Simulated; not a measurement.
## Strength of the C–O bond: C2H3O2 → CH3 + CO2

Species: C2H3O2 `CO[C]=O`, doublet; CH3 (methyl radical) `[CH3]`, doublet; CO2 (carbon dioxide) `O=C=O`, singlet. 

Shapes, held fixed at every level: PBE0-D4/def2-TZVP. Flexible molecules stand in one conformer, not always the lowest. Programs: an electronic-structure code. The zero-point and thermal change to 298 K, harmonic and unscaled (PBE0-D4/def2-TZVP), is -15.1 kJ/mol.

```tsv
level	kind	ΔH(298 K) (kJ/mol)	less CCSD(T)/CBS estimate	core time (sum over the molecules)
HF/def2-SVP	Hartree–Fock	-116.1	-29.9	–
r2SCAN-D4/def2-TZVPP	meta-GGA	-91.6	-5.4	27 s
B3LYP-D4/def2-TZVPP	global hybrid	-87.2	-1.0	17 s
wB97X-V/def2-TZVPP	range-separated hybrid	-74.2	+12.0	38 s
MP2/def2-TZVPP	perturbation theory	-103.3	-17.1	–
CCSD(T)/def2-SVP	coupled cluster or CI	-95.8	-9.6	25 s
CCSD(T)/CBS estimate	coupled cluster or CI	-86.2	0.0	10 min
```

The highest level, CCSD(T)/CBS estimate, gives ΔH(298 K) = -86.2 kJ/mol; the levels span -116.1 to -74.2. A fragment pairs its electrons up again, so this isn't a typical strength of such a bond. The column of differences is taken from that level and isn't an error. No measured value is set beside it here. Open shells run unrestricted unless RO is named. The CBS estimate extrapolates MP2 from def2-TZVPP and def2-QZVPP and adds CCSD(T) − MP2 in the triple-zeta set, cores frozen. Core time is wall time times threads, on shared x86 and Arm servers, and rough.

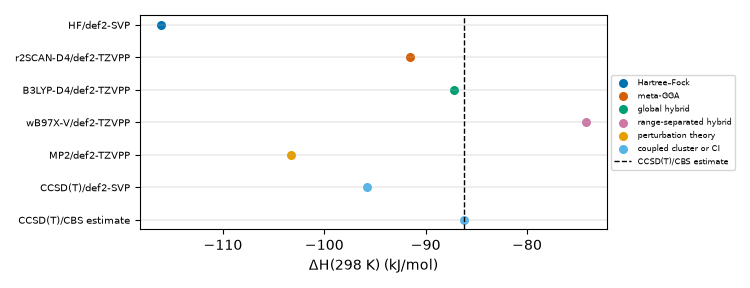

The values of the table, level by level.

Timing: 18 of the runs behind this (inputs of 3 to 7 atoms) took 0.35 s to 4.3 min of wall time each (median 2 s), on 2 threads of AMD EPYC 7R13 (where recorded). Among them: CCSD(T)/def2-SVP single point (3 runs), 0.35 to 12 s each; PBE0-D4/def2-TZVP vibrational analysis (3 runs), 3.1 s to 2.5 min each. Each time covers all that its run computed. Some hosts were shared, so the times are rough. The program was a development build.
